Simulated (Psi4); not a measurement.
**C$_{2}$H$_{6}$Si: frequency calculation**

- system: C$_{2}$H$_{6}$Si, SMILES C=C[SiH3]
- method: B3LYP/6-31G**, RKS (Psi4 1.11)

The geometry was optimised with B3LYP/6-31G**.

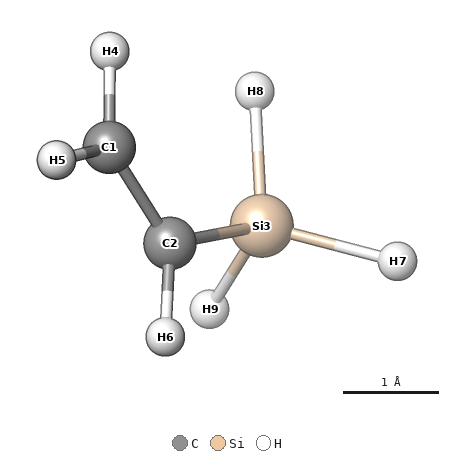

Fig. 1: The input geometry (ball-and-stick view, seen at a tilt; atoms are numbered from 1 in the order of the input). Bond lengths as drawn: C–C 1.34 Å, C–H 1.09 Å, C–Si 1.87 Å and H–Si 1.49 Å.

**Input (run.py)**
```python
import numpy as np
from ase.calculators.psi4 import Psi4
from ase import Atoms
from ase.vibrations import Vibrations

atoms = Atoms(['C', 'C', 'Si', 'H', 'H', 'H', 'H', 'H', 'H'], positions=[
    [-0.721129, 0.879058, -1.058849],
    [-0.074071, 0.714544, 0.100913],
    [0.565061, -0.936650, 0.706797],
    [-0.918505, 0.047480, -1.732128],
    [-1.083117, 1.850969, -1.388893],
    [0.086901, 1.596054, 0.723697],
    [2.040795, -0.904663, 0.901183],
    [0.231719, -1.982728, -0.295928],
    [-0.047186, -1.304839, 2.012962],
])
calc = Psi4(atoms=atoms, method='b3lyp', basis='6-31G**', memory='1600MB', num_threads=1, charge=0, multiplicity=1, label='c2h6si', reference='rks')
atoms.calc = calc

vib = Vibrations(atoms, delta=0.005)
vib.run()
vib.summary()
```

Launched with:
```bash
python run.py
```

**The program's output**
```
gradient() will perform analytic gradient computation.

   => Loading Basis Set <=

    Name: 6-31G**
    Role: ORBITAL
    Keyword: BASIS

         ---------------------------------------------------------
                                   SCF
                              RKS Reference
                        1 Threads,   1525 MiB Core
         ---------------------------------------------------------

  ==> Geometry <==

    Molecular point group: c1
    Full point group: C1

    Geometry (in Angstrom), charge = 0, multiplicity = 1:

       Center              X                  Y                   Z               Mass
    ------------   -----------------  -----------------  -----------------  -----------------
         C           -0.834518658971     1.013219166298    -1.205451344476    12.000000000000
         C           -0.187460658971     0.848705166298    -0.045689344476    12.000000000000
         SI           0.451671341029    -0.802488833702     0.560194655524    27.976926534650
         H           -1.031894658971     0.181641166298    -1.878730344476     1.007825032230
         H           -1.196506658971     1.985130166298    -1.535495344476     1.007825032230
         H           -0.026488658971     1.730215166298     0.577094655524     1.007825032230
         H            1.927405341029    -0.770501833702     0.754580655524     1.007825032230
         H            0.118329341029    -1.848566833702    -0.442530344476     1.007825032230
         H           -0.160575658971    -1.170677833702     1.871359655524     1.007825032230

  Running in c1 symmetry.

  Rotational constants: A =      1.14722  B =      0.17337  C =      0.15886 [cm^-1]
  Rotational constants: A =  34392.85885  B =   5197.46813  C =   4762.43163 [MHz]
  Nuclear repulsion =   97.788190671434108

  Charge       = 0
  Multiplicity = 1
  Electrons    = 32
  Nalpha       = 16
  Nbeta        = 16

  ==> Algorithm <==

  SCF Algorithm Type is DF.
  DIIS enabled.
  MOM disabled.
  Fractional occupation disabled.
  Guess Type is SAD.
  Energy threshold   = 1.00e-08
  Density threshold  = 1.00e-08
  Integral threshold = 1.00e-12

  ==> Primary Basis <==

  Basis Set: 6-31G**
    Blend: 6-31G**
    Number of shells: 38
    Number of basis functions: 79
    Number of Cartesian functions: 79
    Spherical Harmonics?: false
    Max angular momentum: 2

  ==> DFT Potential <==

   => LibXC <=

    Version 7.1.2

   => Composite Functional: B3LYP <=

    B3LYP Hyb-GGA Exchange-Correlation Functional

    Deriv               =              1
    GGA                 =           TRUE
    Meta                =          FALSE

    Exchange Hybrid     =           TRUE
    MP2 Hybrid          =          FALSE

   => Exchange Functionals <=

    0.0800   Slater exchange
    0.7200         Becke 88

   => Exact (HF) Exchange <=

    0.2000               HF

   => Correlation Functionals <=

    0.1900   Vosko, Wilk & Nusair (VWN5_RPA)
    0.8100   Lee, Yang & Parr

   => LibXC Density Thresholds  <==

    XC_HYB_GGA_XC_B3LYP:  1.00E-15

   => Molecular Quadrature <=

    Radial Scheme          =       TREUTLER
    Pruning Scheme         =           NONE
    Nuclear Scheme         =       TREUTLER

    Blocking Scheme        =         OCTREE
    BS radius alpha        =              1
    Pruning alpha          =              1
    Radial Points          =             75
    Spherical Points       =            302
    Total Points           =         194831
    Total Blocks           =           1518
    Max Points             =            256
    Max Functions          =             79
    Weights Tolerance      =       1.00E-15

   => Loading Basis Set <=

    Name: (6-31G** AUX)
    Role: JKFIT
    Keyword: DF_BASIS_SCF

  ==> Integral Setup <==

  DFHelper Memory: AOs need 0.023 GiB; user supplied 0.765 GiB.
  SCF_SUBTYPE=INCORE selected. In-core MEM_DF algorithm will be used.
  Using in-core AOs.

  ==> MemDFJK: Density-Fitted J/K Matrices <==

    J tasked:                   Yes
    K tasked:                   Yes
    wK tasked:                   No
    Memory [MiB]:               783
    Algorithm:                 Core
    Schwarz Cutoff:           1E-12
    Mask sparsity (%):       2.6919
    Fitting Condition:        1E-10

   => Auxiliary Basis Set <=

  Basis Set: (6-31G** AUX)
    Blend: CC-PVDZ-JKFIT
    Number of shells: 138
    Number of basis functions: 442
    Number of Cartesian functions: 442
    Spherical Harmonics?: false
    Max angular momentum: 3

  Cached 100.0% of DFT collocation blocks in 0.353 [GiB].

  Minimum eigenvalue in the overlap matrix is 5.9890892683E-03.
  Reciprocal condition number of the overlap matrix is 9.1422476640E-04.
    Using symmetric orthogonalization.

  ==> Pre-Iterations <==

  SCF Guess: Superposition of Atomic Densities via on-the-fly atomic UHF (no occupation information).

   -------------------------
    Irrep   Nso     Nmo
   -------------------------
     A         79      79
   -------------------------
    Total      79      79
   -------------------------

  ==> Iterations <==

                           Total Energy        Delta E     RMS |[F,P]|

   @DF-RKS iter SAD:  -368.64843822793802   -3.68648e+02   0.00000e+00
   @DF-RKS iter   1:  -369.08896982355725   -4.40532e-01   7.46623e-03 ADIIS/DIIS
   @DF-RKS iter   2:  -369.01674947483849    7.22203e-02   8.61112e-03 ADIIS/DIIS
   @DF-RKS iter   3:  -369.28958005135149   -2.72831e-01   9.07533e-04 ADIIS/DIIS
   @DF-RKS iter   4:  -369.29117139597793   -1.59134e-03   6.41342e-04 ADIIS/DIIS
   @DF-RKS iter   5:  -369.29244335126981   -1.27196e-03   1.43234e-04 ADIIS/DIIS
   @DF-RKS iter   6:  -369.29252470750220   -8.13562e-05   1.68243e-05 DIIS
   @DF-RKS iter   7:  -369.29252590843492   -1.20093e-06   1.51802e-06 DIIS
   @DF-RKS iter   8:  -369.29252591767738   -9.24246e-09   3.54697e-07 DIIS
   @DF-RKS iter   9:  -369.29252591819659   -5.19208e-10   7.08580e-08 DIIS
   @DF-RKS iter  10:  -369.29252591821972   -2.31353e-11   9.67528e-09 DIIS
  Energy and wave function converged.

  ==> Post-Iterations <==

   Electrons on quadrature grid:
      Ntotal   =   32.0000057625 ; deviation = 5.763e-06

    Orbital Energies [Eh]
    ---------------------

    Doubly Occupied:

       1A    -66.123638     2A    -10.198414     3A    -10.185661
       4A     -5.275581     5A     -3.634056     6A     -3.633810
       7A     -3.633505     8A     -0.762848     9A     -0.588182
      10A     -0.521106    11A     -0.454739    12A     -0.404439
      13A     -0.349408    14A     -0.341178    15A     -0.317916
      16A     -0.274202

    Virtual:

      17A     -0.009209    18A      0.043541    19A      0.067792
      20A      0.096104    21A      0.115009    22A      0.134316
      23A      0.150093    24A      0.202831    25A      0.228620
      26A      0.237657    27A      0.250799    28A      0.337051
      29A      0.361197    30A      0.454710    31A      0.541889
      32A      0.543185    33A      0.580003    34A      0.655411
      35A      0.670925    36A      0.696943    37A      0.712623
      38A      0.777042    39A      0.823794    40A      0.850824
      41A      0.870265    42A      0.890924    43A      0.924809
      44A      1.078642    45A      1.098131    46A      1.137982
      47A      1.147642    48A      1.283186    49A      1.385495
      50A      1.436036    51A      1.662956    52A      1.857093
      53A      1.887935    54A      1.986632    55A      1.989490
      56A      2.067601    57A      2.080057    58A      2.081850
      59A      2.119130    60A      2.174741    61A      2.204549
      62A      2.230275    63A      2.236493    64A      2.404472
      65A      2.416278    66A      2.497674    67A      2.548177
      68A      2.589653    69A      2.624719    70A      2.745155
      71A      2.773521    72A      2.780970    73A      2.952134
      74A      3.070870    75A      3.232414    76A      3.402082
      77A      3.592813    78A      4.207104    79A      4.441494

    Final Occupation by Irrep:
              A
    DOCC [    16 ]
    NA   [    16 ]
    NB   [    16 ]

  @DF-RKS Final Energy:  -369.29252591821972

   => Energetics <=

    Nuclear Repulsion Energy =             97.7881906714341085
    One-Electron Energy =                -701.1518901166036812
    Two-Electron Energy =                 261.4947314279000921
    DFT Exchange-Correlation Energy =     -27.4235579009502217
    Empirical Dispersion Energy =           0.0000000000000000
    VV10 Nonlocal Energy =                  0.0000000000000000
    Total Energy =                       -369.2925259182197237

Computation Completed

Properties will be evaluated at   0.000000,   0.000000,   0.000000 [a0]

Properties computed using the SCF density matrix

 Multipole Moments:

 ------------------------------------------------------------------------------------
     Multipole            Electronic (a.u.)      Nuclear  (a.u.)        Total (a.u.)
 ------------------------------------------------------------------------------------

 L = 1.  Multiply by 2.5417464519 to convert [e a0] to [Debye]
 Dipole X            :          0.2230839           -0.3367645           -0.1136806
 Dipole Y            :          0.1640077            0.0830390            0.2470466
 Dipole Z            :          0.4723019           -0.6006306           -0.1283287
 Magnitude           :                                                    0.3007051

 ------------------------------------------------------------------------------------

	total time  =          5 seconds =       0.08 minutes

         ------------------------------------------------------------
                                   SCF GRAD
         ------------------------------------------------------------

  ==> Geometry <==

    Molecular point group: c1
    Full point group: C1

    Geometry (in Angstrom), charge = 0, multiplicity = 1:

       Center              X                  Y                   Z               Mass
    ------------   -----------------  -----------------  -----------------  -----------------
         C           -0.834518658971     1.013219166298    -1.205451344476    12.000000000000
         C           -0.187460658971     0.848705166298    -0.045689344476    12.000000000000
         SI           0.451671341029    -0.802488833702     0.560194655524    27.976926534650
         H           -1.031894658971     0.181641166298    -1.878730344476     1.007825032230
         H           -1.196506658971     1.985130166298    -1.535495344476     1.007825032230
         H           -0.026488658971     1.730215166298     0.577094655524     1.007825032230
         H            1.927405341029    -0.770501833702     0.754580655524     1.007825032230
         H            0.118329341029    -1.848566833702    -0.442530344476     1.007825032230
         H           -0.160575658971    -1.170677833702     1.871359655524     1.007825032230

  Nuclear repulsion =   97.788190671434108

  ==> Basis Set <==

  Basis Set: 6-31G**
    Blend: 6-31G**
    Number of shells: 38
    Number of basis functions: 79
    Number of Cartesian functions: 79
    Spherical Harmonics?: false
    Max angular momentum: 2

  ==> DFJKGrad: Density-Fitted SCF Gradients <==

    Gradient:                    1
    J tasked:                  Yes
    K tasked:                  Yes
    wK tasked:                  No
    Integrals threads:           1
    Memory [MiB]:             1144
    Schwarz Cutoff:          1E-12
    Fitting Condition:       1E-10

   => Auxiliary Basis Set <=

  Basis Set: (6-31G** AUX)
    Blend: CC-PVDZ-JKFIT
    Number of shells: 138
    Number of basis functions: 442
    Number of Cartesian functions: 442
    Spherical Harmonics?: false
    Max angular momentum: 3

  ==> DFT Potential <==

   => LibXC <=

    Version 7.1.2

   => Composite Functional: B3LYP <=

    B3LYP Hyb-GGA Exchange-Correlation Functional

    Deriv               =              1
    GGA                 =           TRUE
    Meta                =          FALSE

    Exchange Hybrid     =           TRUE
    MP2 Hybrid          =          FALSE

   => Exchange Functionals <=

    0.0800   Slater exchange
    0.7200         Becke 88

   => Exact (HF) Exchange <=

    0.2000               HF

   => Correlation Functionals <=

    0.1900   Vosko, Wilk & Nusair (VWN5_RPA)
    0.8100   Lee, Yang & Parr

   => LibXC Density Thresholds  <==

    XC_HYB_GGA_XC_B3LYP:  1.00E-15

   => Molecular Quadrature <=

    Radial Scheme          =       TREUTLER
    Pruning Scheme         =           NONE
    Nuclear Scheme         =       TREUTLER

    Blocking Scheme        =         OCTREE
    BS radius alpha        =              1
    Pruning alpha          =              1
    Radial Points          =             75
    Spherical Points       =            302
    Total Points           =         194831
    Total Blocks           =           1518
    Max Points             =            256
    Max Functions          =             79
    Weights Tolerance      =       1.00E-15

  -Total Gradient:
     Atom            X                  Y                   Z
    ------   -----------------  -----------------  -----------------
       1       -0.000007521874    -0.000019352331    -0.000026536185
       2       -0.000009670683     0.000010270560    -0.000067350181
       3        0.000509093346     0.000236156248    -0.001270487708
       4       -0.000002736157     0.000014920658    -0.000019057418
       5        0.000030702464    -0.000056238392     0.000052884614
       6       -0.000009636377     0.000009245646    -0.000012765801
       7        0.000026607621    -0.000011256683     0.000037240992
       8        0.000006781183     0.000173311492    -0.000056955261
       9       -0.000537662015    -0.000341310327     0.001379460764

	total time  =          2 seconds =       0.03 minutes
```

**Standard output**
```
---------------------
  #    meV     cm^-1
---------------------
  0    1.8i     14.3i
  1    0.9i      7.2i
  2    0.1i      0.7i
  3    0.0i      0.2i
  4    0.0i      0.1i
  5    0.4       2.8
  6   18.2     147.2
  7   34.3     276.7
  8   53.1     428.0
  9   76.8     619.7
 10   89.0     718.1
 11   89.6     722.3
 12  117.1     944.2
 13  117.3     946.0
 14  120.4     971.3
 15  123.0     992.3
 16  128.5    1036.2
 17  130.1    1049.2
 18  161.1    1299.4
 19  180.2    1453.8
 20  207.8    1675.9
 21  275.8    2224.2
 22  276.1    2226.9
 23  277.5    2238.2
 24  387.7    3127.1
 25  389.0    3137.9
 26  398.5    3213.8
---------------------
Zero-point energy: 1.826 eV
```

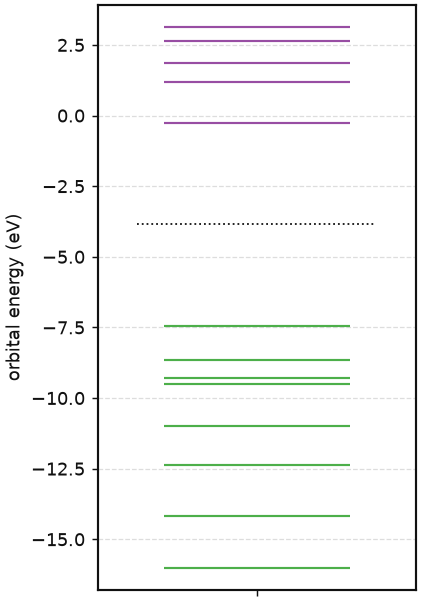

Fig. 2: Orbital energies near the frontier; the dotted line parts filled from empty levels, and levels within 0.02 eV of each other stand side by side. Highest filled −7.46 eV, lowest empty −0.25 eV, 7.21 eV apart.

**Summary**

```csv
quantity,value
outcome,converged
total energy,−369.292533 hartree
basis functions,79
HOMO,−7.46 eV
LUMO,−0.25 eV
dipole moment,0.76 D
hardware,"1 thread of Intel Xeon @ 2.50GHz (Skylake/Cascade Lake), 96 GiB of memory available, shared host"
wall time,6.7 min
peak memory,2 GiB
```
